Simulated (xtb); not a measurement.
# Run report: GaHBr2, single-point calculation

System: GaHBr2, SMILES [Br][GaH][Br].
Method: GFN1-xTB (xtb 6.7.1).

The geometry comes from this level: PBE0-D4/def2-TZVP.

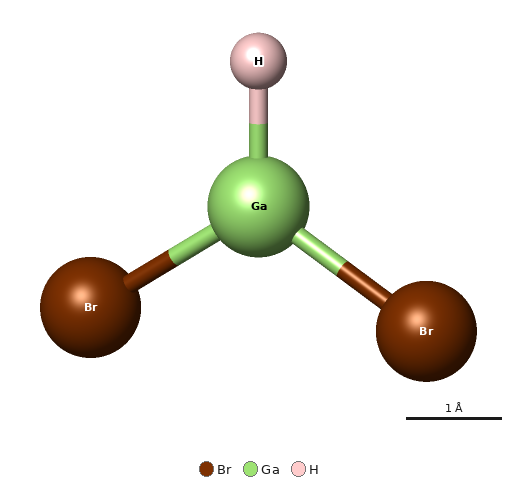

Fig. 1: The input geometry (ball-and-stick view, seen at a tilt). Sticks mark near contacts. Bond lengths as drawn: Br–Ga 2.27 Å and Ga–H 1.55 Å.

### Summary

```json
{"quantity": "outcome", "value": "converged"}
{"quantity": "electrons treated", "value": "18"}
{"quantity": "total energy", "value": "−9.746439 hartree"}
{"quantity": "dispersion energy", "value": "−0.001310 hartree"}
{"quantity": "basis functions", "value": "32"}
{"quantity": "HOMO", "value": "−11.86 eV"}
{"quantity": "LUMO", "value": "−6.25 eV"}
{"quantity": "dipole moment", "value": "2.26 D"}
{"quantity": "hardware", "value": "1 thread of Intel Xeon @ 2.50GHz (Skylake/Cascade Lake), 189 GiB of memory available, shared host"}
{"quantity": "peak memory", "value": "0.071 GiB"}
```

Settings chosen away from the usual ones: method = gfn1-xtb; task = energy; x = {"broyden_damping": 0.8}.

### The input (geom.xyz)
```
4

Br    -2.06670     0.04740    -0.60910
Ga     0.13080     0.16360    -0.03560
Br     1.02150    -1.71790     0.87960
H      0.96990     1.44650    -0.25510
```

### File .CHRG
```
0
```

### File .UHF
```
0
```

### File xtb.inp
```
$scc
   broydamp=0.8
$end
```

Launched with:
```bash
xtb geom.xyz -I xtb.inp --scc --gfn1 > geom.out
```

### The program's output
```
* xtb version 6.7.1
   ID    Z sym.   atoms
    1   35 Br     1, 3
    2   31 Ga     2
    3    1 H      4

           -------------------------------------------------
          |                Calculation Setup                |
           -------------------------------------------------

          program call               : xtb geom.xyz -I xtb.inp --scc --gfn1
          coordinate file            : geom.xyz
          omp threads                :                     1

########################################################################
[WARNING] Please study the warnings concerning your input carefully
-1- prog_main_parseArguments: The use of '--gfn1' is discouraged, please use '--gfn 1' next time
########################################################################

           -------------------------------------------------
          |                 G F N 1 - x T B                 |
           -------------------------------------------------

      * Hamiltonian:
        H0-scaling (s, p, d)           1.850000    2.250000    2.000000
        zeta-weighting                 0.000000
      * Dispersion:
        s8                             2.400000
        a1                             0.630000
        a2                             5.000000
        s9                             0.000000
      * Repulsion:
        kExp                           1.500000
        rExp                           1.000000
      * Coulomb:
        alpha                          2.000000
        third order                    atomic
        anisotropic                    false
      * Halogen bond correction:
        rad-scale                      1.300000
        damping                        0.440000

          ...................................................
          :                      SETUP                      :
          :.................................................:
          :  # basis functions                  32          :
          :  # atomic orbitals                  29          :
          :  # shells                           11          :
          :  # electrons                        18          :
          :  # halogen bonds                     0          :
          :  max. iterations                   250          :
          :  Hamiltonian                  GFN1-xTB          :
          :  restarted?                      false          :
          :  GBSA solvation                  false          :
          :  PC potential                    false          :
          :  electronic temp.          300.0000000     K    :
          :  accuracy                    1.0000000          :
          :  -> integral cutoff          0.2500000E+02      :
          :  -> integral neglect         0.1000000E-07      :
          :  -> SCF convergence          0.1000000E-05 Eh   :
          :  -> wf. convergence          0.2000000E-04 e    :
          :  Broyden damping             0.8000000          :
          :  net charge                          0          :
          :  unpaired electrons                  0          :
          ...................................................

 iter      E             dE          RMSdq      gap      omega  full diag
   1     -9.6526102 -0.965261E+01  0.594E+00    4.62       0.0  T
   2     -9.4719286  0.180682E+00  0.702E+00    4.52       1.0  T
   3     -9.7808434 -0.308915E+00  0.920E-01    5.57       1.0  T
   4     -9.7801966  0.646798E-03  0.640E-01    5.56       1.0  T
   5     -9.7814939 -0.129727E-02  0.190E-02    5.62       2.6  T
   6     -9.7814946 -0.702083E-06  0.462E-03    5.61      10.8  T
   7     -9.7814947 -0.102735E-06  0.131E-03    5.61      38.1  T
   8     -9.7814947 -0.664687E-08  0.806E-04    5.61      62.0  T
   9     -9.7814947 -0.261542E-08  0.319E-04    5.61     157.0  T
  10     -9.7814947 -0.484413E-09  0.515E-06    5.61    9708.0  T
  11     -9.7814947 -0.120792E-12  0.191E-08    5.61  100000.0  T

   *** convergence criteria satisfied after 11 iterations ***

         #    Occupation            Energy/Eh            Energy/eV
      -------------------------------------------------------------
         1        2.0000           -0.7078126             -19.2606
       ...           ...                  ...                  ...
         3        2.0000           -0.5489740             -14.9383
         4        2.0000           -0.4699109             -12.7869
         5        2.0000           -0.4629713             -12.5981
         6        2.0000           -0.4542521             -12.3608
         7        2.0000           -0.4464697             -12.1491
         8        2.0000           -0.4380866             -11.9209
         9        2.0000           -0.4359768             -11.8635 (HOMO)
        10                         -0.2296826              -6.2500 (LUMO)
        11                         -0.1865153              -5.0753
        12                         -0.1123316              -3.0567
        13                         -0.1091545              -2.9702
        14                         -0.1090875              -2.9684
       ...                                ...                  ...
        29                          1.0232559              27.8442
      -------------------------------------------------------------
                  HL-Gap            0.2062942 Eh            5.6136 eV
             Fermi-level           -0.3328297 Eh           -9.0568 eV

 SCC (total)                   0 d,  0 h,  0 min,  0.012 sec
 SCC setup                      ...        0 min,  0.000 sec (  1.266%)
 Dispersion                     ...        0 min,  0.000 sec (  0.371%)
 classical contributions        ...        0 min,  0.000 sec (  0.172%)
 integral evaluation            ...        0 min,  0.003 sec ( 23.815%)
 iterations                     ...        0 min,  0.004 sec ( 33.898%)
 molecular gradient             ...        0 min,  0.005 sec ( 38.280%)
 printout                       ...        0 min,  0.000 sec (  1.961%)

         :::::::::::::::::::::::::::::::::::::::::::::::::::::
         ::                     SUMMARY                     ::
         :::::::::::::::::::::::::::::::::::::::::::::::::::::
         :: total energy              -9.746438913855 Eh    ::
         :: gradient norm              0.042069259475 Eh/a0 ::
         :: HOMO-LUMO gap              5.613551861207 eV    ::
         ::.................................................::
         :: SCC energy                -9.781494722687 Eh    ::
         :: -> electrostatic           0.003708835888 Eh    ::
         :: repulsion energy           0.036366232399 Eh    ::
         :: dispersion energy         -0.001310423567 Eh    ::
         :: halogen bond corr.         0.000000000000 Eh    ::
         :: add. restraining           0.000000000000 Eh    ::
         :: total charge              -0.000000000000 e     ::
         :::::::::::::::::::::::::::::::::::::::::::::::::::::

           -------------------------------------------------
          |                Property Printout                |
           -------------------------------------------------

    * Orbital Energies and Occupations

         #    Occupation            Energy/Eh            Energy/eV
      -------------------------------------------------------------
         1        2.0000           -0.7078126             -19.2606
         2        2.0000           -0.7054623             -19.1966
         3        2.0000           -0.5489740             -14.9383
         4        2.0000           -0.4699109             -12.7869
         5        2.0000           -0.4629713             -12.5981
         6        2.0000           -0.4542521             -12.3608
         7        2.0000           -0.4464697             -12.1491
         8        2.0000           -0.4380866             -11.9209
         9        2.0000           -0.4359768             -11.8635 (HOMO)
        10                         -0.2296826              -6.2500 (LUMO)
        11                         -0.1865153              -5.0753
        12                         -0.1123316              -3.0567
        13                         -0.1091545              -2.9702
        14                         -0.1090875              -2.9684
        15                         -0.0990058              -2.6941
        16                         -0.0954244              -2.5966
        17                         -0.0883420              -2.4039
        18                         -0.0834087              -2.2697
        19                         -0.0737160              -2.0059
        20                         -0.0567904              -1.5453
       ...                                ...                  ...
        29                          1.0232559              27.8442
      -------------------------------------------------------------
                  HL-Gap            0.2062942 Eh            5.6136 eV
             Fermi-level           -0.3328297 Eh           -9.0568 eV

  Mulliken/CM5 charges         n(s)   n(p)   n(d)
     1Br   -0.09272 -0.06590   1.902  5.203 -0.012
     2Ga    0.27723  0.16588   1.178  1.052  0.493
     3Br   -0.09270 -0.06587   1.902  5.203 -0.012
     4H    -0.09182 -0.03410   1.092  0.000  0.000

Wiberg/Mayer (AO) data.
largest (>0.10) Wiberg bond orders for each atom

 ---------------------------------------------------------------------------
     #   Z sym  total        # sym  WBO       # sym  WBO       # sym  WBO
 ---------------------------------------------------------------------------
     1  35 Br   1.445 --     2 Ga   1.317
     2  31 Ga   3.493 --     3 Br   1.317     1 Br   1.317     4 H    0.858
     3  35 Br   1.445 --     2 Ga   1.317
     4   1 H    0.994 --     2 Ga   0.858
 ---------------------------------------------------------------------------

Topologies differ in total number of bonds
Writing topology from bond orders to xtbtopo.mol

 dipole moment from electron density (au)
     X       Y       Z
   0.4813   0.7355  -0.1257  total (Debye):    2.257

           -------------------------------------------------
          | TOTAL ENERGY               -9.746438913855 Eh   |
          | GRADIENT NORM               0.042069259475 Eh/α |
          | HOMO-LUMO GAP               5.613551861207 eV   |
           -------------------------------------------------

------------------------------------------------------------------------
------------------------------------------------------------------------
 total:
 *  cpu-time:     0 d,  0 h,  0 min,  0.024 sec
 * ratio c/w:     0.996 speedup
 SCF:
 *  cpu-time:     0 d,  0 h,  0 min,  0.012 sec
 * ratio c/w:     0.994 speedup
```

### Standard error
```
normal termination of xtb
```

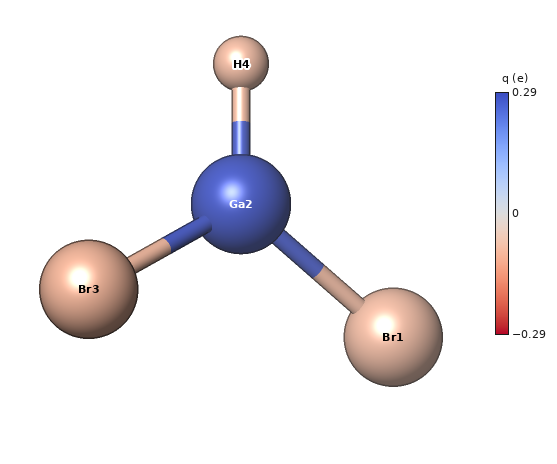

Fig. 2: Mulliken charges, as the colour of each atom (ball-and-stick view, seen at a tilt; atoms are numbered from 1 in the order of the input). By element: Br −0.09, Ga +0.28 and H −0.09 e.
